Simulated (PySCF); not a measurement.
# What a change does: excited-state calculation on C4H3BrO

System: C4H3BrO (3-bromofuran), SMILES Brc1ccoc1.
Method of the first run: TDDFT PBE0/aug-cc-pVDZ, vertical, gas phase, core orbitals frozen in the response (PySCF 2.14.0).

The geometry comes from this level: PBE0-D3(BJ)/def2-SVP. Text and figures count atoms from 1; the logs count them from 0 in places.

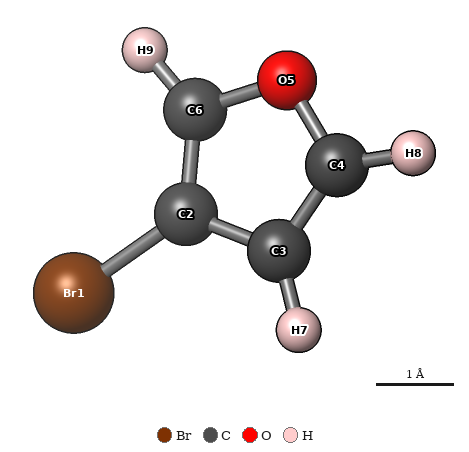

Fig. 1: The input geometry (ball-and-stick view, seen at a tilt; atoms are numbered from 1 in the order of the input). Bond lengths as drawn: Br–C 1.86 Å, C–C 1.36 to 1.43 Å, C–H 1.09 Å and C–O 1.35 Å.

Input, the first run:
```
{"job": {"kind": "uv", "xc": "PBE0", "basis": "aug-cc-pVDZ"}, "charge": 0, "multiplicity": 1}
Br     1.377711    -0.541004     2.361256
C      0.505350    -0.235648     0.744126
C     -0.565925     0.682657     0.512001
C     -0.866262     0.547787    -0.809836
O     -0.068189    -0.370345    -1.389308
C      0.766948    -0.847919    -0.447037
H     -1.034649     1.344311     1.235742
H     -1.599517     1.024164    -1.455539
H      1.484527    -1.604008    -0.751468
```

The first line tells a small driver script what to run in PySCF; the rest is the geometry in Å.

Launched with:
```bash
OMP_NUM_THREADS=1 python <driver script> task.json out
```

Hardware: 1 CPU thread, shared host.

Output (the first run):
```
coarse grid: 40648 points
cycle   1  E = -2802.9921317046  dE =  1.585e-01  |g| = 3.667e-01  |ddm| = 8.360e+00
cycle   2  E = -2802.9718218042  dE =  2.031e-02  |g| = 5.062e-01  |ddm| = 1.731e+00
cycle   3  E = -2803.0194305803  dE = -4.761e-02  |g| = 8.834e-02  |ddm| = 7.631e-01
cycle   4  E = -2803.0206001857  dE = -1.170e-03  |g| = 4.594e-02  |ddm| = 2.101e-01
cycle   5  E = -2803.0211254565  dE = -5.253e-04  |g| = 8.239e-03  |ddm| = 1.059e-01
cycle   6  E = -2803.0211408094  dE = -1.535e-05  |g| = 3.351e-03  |ddm| = 2.526e-02
cycle   7  E = -2803.0211433545  dE = -2.545e-06  |g| = 7.492e-04  |ddm| = 7.939e-03
final grid: 85232 points
cycle   8  E = -2803.0211853446  dE =  9.696e-08  |g| = 1.005e-03  |ddm| = 8.579e-03
cycle   9  E = -2803.0211850226  dE =  3.220e-07  |g| = 1.501e-03  |ddm| = 5.512e-03
cycle  10  E = -2803.0211855966  dE = -5.740e-07  |g| = 1.357e-04  |ddm| = 3.224e-03
cycle  11  E = -2803.0211856011  dE = -4.453e-09  |g| = 3.484e-05  |ddm| = 3.044e-04
cycle  12  E = -2803.0211856013  dE = -2.783e-10  |g| = 5.854e-06  |ddm| = 7.206e-05
converged SCF energy = -2803.0211856013

Static polarisability (au): isotropic 68.512, principal 46.677 68.099 90.759

Singlet excitations
state   eV       nm        f      main configurations
  1   5.3917    230.0   0.00004   H->L+1 0.86, H->L+2 0.08
  2   5.8694    211.2   0.07535   H->L 0.93
  3   5.9449    208.6   0.00715   H->L+2 0.86, H->L+1 0.09
  4   6.3666    194.7   0.00682   H->L+3 0.73, H-1->L+1 0.19
  5   6.4335    192.7   0.03386   H-1->L 0.56, H->L+5 0.39
  6   6.4687    191.7   0.00168   H-1->L+1 0.60, H->L+3 0.21, H-1->L+2 0.08
  7   6.6032    187.8   0.00349   H->L+4 0.87
  8   6.8525    180.9   0.00160   H-2->L+1 0.74, H-2->L+2 0.21
  9   6.9706    177.9   0.00032   H-1->L+2 0.72, H-2->L 0.11, H-1->L+1 0.08
 10   6.9803    177.6   0.00150   H-2->L 0.86, H-1->L+2 0.09

Triplet excitations (Tamm-Dancoff, eV): 3.9366 4.9918 5.1427 5.8615
```

The input of the second run differs as follows (lines with − go, lines with + come):
```diff
-"basis": "aug-cc-pVDZ"
+"basis": "def2-TZVPD"
```

How does the second run compare with the first run?

The total energy of the second run is 52.2 kcal/mol lower, which measures the change of settings and not a stability. The strongest computed line goes from 5.87 to 7.04 eV (the strongest in each run, whichever transition that is). The number of SCF iterations is the same. The basis functions go from 178 to 272.

Output (the second run):
```
coarse grid: 40648 points
cycle   1  E = -2803.0685527442  dE =  1.120e-01  |g| = 4.856e-01  |ddm| = 4.964e+00
cycle   2  E = -2803.0438355310  dE =  2.472e-02  |g| = 5.978e-01  |ddm| = 1.597e+00
cycle   3  E = -2803.1007581464  dE = -5.692e-02  |g| = 1.393e-01  |ddm| = 6.037e-01
cycle   4  E = -2803.1037519757  dE = -2.994e-03  |g| = 4.879e-02  |ddm| = 1.706e-01
cycle   5  E = -2803.1042724862  dE = -5.205e-04  |g| = 1.373e-02  |ddm| = 6.825e-02
cycle   6  E = -2803.1043150737  dE = -4.259e-05  |g| = 4.300e-03  |ddm| = 2.480e-02
cycle   7  E = -2803.1043192582  dE = -4.185e-06  |g| = 7.563e-04  |ddm| = 6.673e-03
final grid: 85232 points
cycle   8  E = -2803.1043510987  dE =  9.617e-08  |g| = 1.037e-03  |ddm| = 2.107e-02
cycle   9  E = -2803.1043507821  dE =  3.166e-07  |g| = 1.536e-03  |ddm| = 3.861e-03
cycle  10  E = -2803.1043513526  dE = -5.705e-07  |g| = 1.221e-04  |ddm| = 2.362e-03
cycle  11  E = -2803.1043513564  dE = -3.763e-09  |g| = 2.227e-05  |ddm| = 1.790e-04
cycle  12  E = -2803.1043513565  dE = -1.078e-10  |g| = 6.710e-06  |ddm| = 3.077e-05
converged SCF energy = -2803.1043513565

Static polarisability (au): isotropic 69.440, principal 47.421 69.304 91.596

Singlet excitations
state   eV       nm        f      main configurations
  1   5.4026    229.5   0.00013   H->L+1 0.94
  2   5.8910    210.5   0.07155   H->L 0.93
  3   6.2122    199.6   0.00830   H->L+2 0.91
  4   6.4425    192.4   0.03180   H-1->L 0.54, H->L+3 0.39
  5   6.4749    191.5   0.00016   H-1->L+1 0.83
  6   6.7341    184.1   0.00437   H->L+4 0.80, H->L+5 0.10
  7   6.8284    181.6   0.00163   H-2->L+1 0.94
  8   6.8688    180.5   0.00951   H->L+5 0.82, H->L+4 0.12
  9   6.9592    178.2   0.00281   H-2->L 0.96
 10   7.0379    176.2   0.26691   H->L+3 0.56, H-1->L 0.32

Triplet excitations (Tamm-Dancoff, eV): 3.9174 4.9963 5.1309 5.9134
```

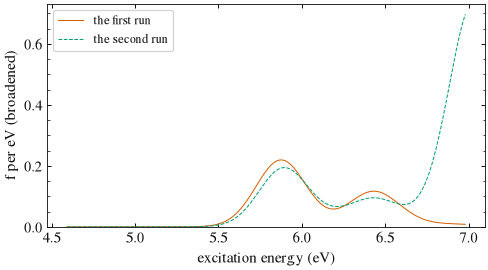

Fig. 2: Absorption of the two runs from their computed states, each broadened by a Gaussian of 0.35 eV full width; the range ends where the shorter list of states ends.

The two runs side by side:

```tsv
quantity	the first run	the second run
outcome	converged	converged
total energy (hartree)	−2803.021186	−2803.104351
HOMO (eV)	−6.82	−6.82
LUMO (eV)	−0.26	−0.24
dipole moment (D)	1.15	1.13
lowest excitation (eV)	5.39	5.40
SCF iterations	12	12
strongest computed line (eV)	5.87	7.04
basis functions	178	272
wall time (shared host)	42 s	81 s
```

For both runs: Spin–orbit coupling is left out, which matters for the heavy atoms.

Hardware used for the timed runs behind this: one thread of Arm Neoverse N1. The machines were shared with other jobs.
